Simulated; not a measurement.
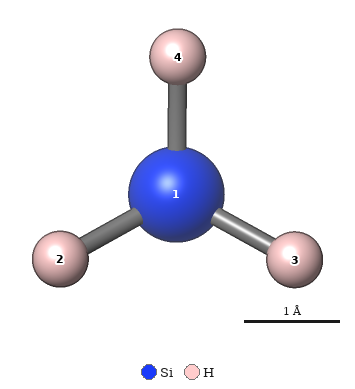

**Figure 1.** The structure as given in the input (ball-and-stick view, seen on its broad side; atoms are numbered from 1 in the order of the input).

SiH3: single-point calculation

The run: single-point calculation of SiH3, multiplicity 2. Method and program: CCSD(T)/def2-TZVPP, UHF.

The geometry was optimised with PBE0/def2-SVP.

**The input**
```yaml
crystal:
  periodic: [false, false, false]
  atoms:
    - symbol: Si
      position_ang: [-0.442751, -0.306045, -0.468664]
    - symbol: H
      position_ang: [-0.006305, -1.725916, -0.626370]
    - symbol: H
      position_ang: [-1.819989, -0.221074, 0.103510]
    - symbol: H
      position_ang: [-0.343384, 0.439645, -1.759186]
basis:
  gaussian:
    orbitals: def2-TZVPP
magnetization:
  spin_polarized: true
  initial_magnetization: 1
correlation:
  method: ccsd_t
  frozen_orbitals: {H: 0, Si: 5}
scf:
  omitted_lower_state_checks: [cluster_reference, increment]
```

Machine: 1 thread of AMD EPYC (Zen 5), 176 GiB of memory available, shared host.

Command:
```bash
dft run in.yaml --threads 1 --pin off --max-ram 3480MiB --events-out events.jsonl --progress --plain --runs-dir runs
```

**Log**
```
Functional definition: HF
  name "HF"
  exchange = exact_x
  correlation = 0
these checks for a lower state are left out or cut short: cluster_reference, increment
467 factors; integrals over basis functions are off by at most 7.7e-4 eV
mean field evaluation 1: about -7907.8908 eV, gradient 7.2e0 eV
mean field evaluation 2: about -7907.8924 eV, gradient 7.2e0 eV
mean field evaluation 4: about -7908.6270 eV, gradient 6.7e-1 eV
mean field evaluation 8: about -7908.6366 eV, gradient 2.4e-3 eV
mean field -7908.63659348 eV, -290.6370341442 hartree, gradient 9.8e-6 eV, S^2 0.755057; 0 other end points of the search recorded, 0 dependent functions left out
5 core orbitals not correlated: weight in the atoms' cores, before any rotation towards them, 1.000 or more for the frozen orbitals, at most 0.000 for the correlated occupied ones
reference -7908.63659348 eV, -290.6370341442 hartree; 4, 3 occupied and 75, 76 virtual orbitals, 467 factors
second order -3.17782070 eV of doubles, -0.00000000 eV of singles
cycle   1  -3.68681659 eV  change   -5.1e-1 eV  update   5.4e-2
cycle   2  -3.88725638 eV  change   -2.0e-1 eV  update   2.1e-2
cycle   3  -3.89506569 eV  change   -7.8e-3 eV  update   6.0e-3
cycle   4  -3.89453965 eV  change    5.3e-4 eV  update   1.9e-3
cycle   5  -3.89413174 eV  change    4.1e-4 eV  update   8.0e-4
cycle   6  -3.89421198 eV  change   -8.0e-5 eV  update   2.7e-4
cycle   7  -3.89430565 eV  change   -9.4e-5 eV  update   8.2e-5
cycle   8  -3.89430697 eV  change   -1.3e-6 eV  update   2.4e-5
cycle   9  -3.89429967 eV  change    7.3e-6 eV  update   7.5e-6
perturbative correction -0.09647702 eV, -0.0035454650 hartree
Total energy: -7912.62737017 eV, -290.7836924824 hartree
Checks for a lower state left out: cluster_reference, increment
```

**Summary**

```tsv
quantity	value
outcome	converged
total energy	−290.783692 hartree
SCF energy	−290.637034 hartree
MP2 energy	−290.753817 hartree
CCSD energy	−290.780147 hartree
correlation energy	−0.146658 hartree
(T) correction	−0.003545 hartree
basis functions	84
T1 diagnostic	0.015
⟨S²⟩	0.755
SCF solution under orbital rotations	stable
wall time	1.3 s
peak memory	0.29 GiB
```
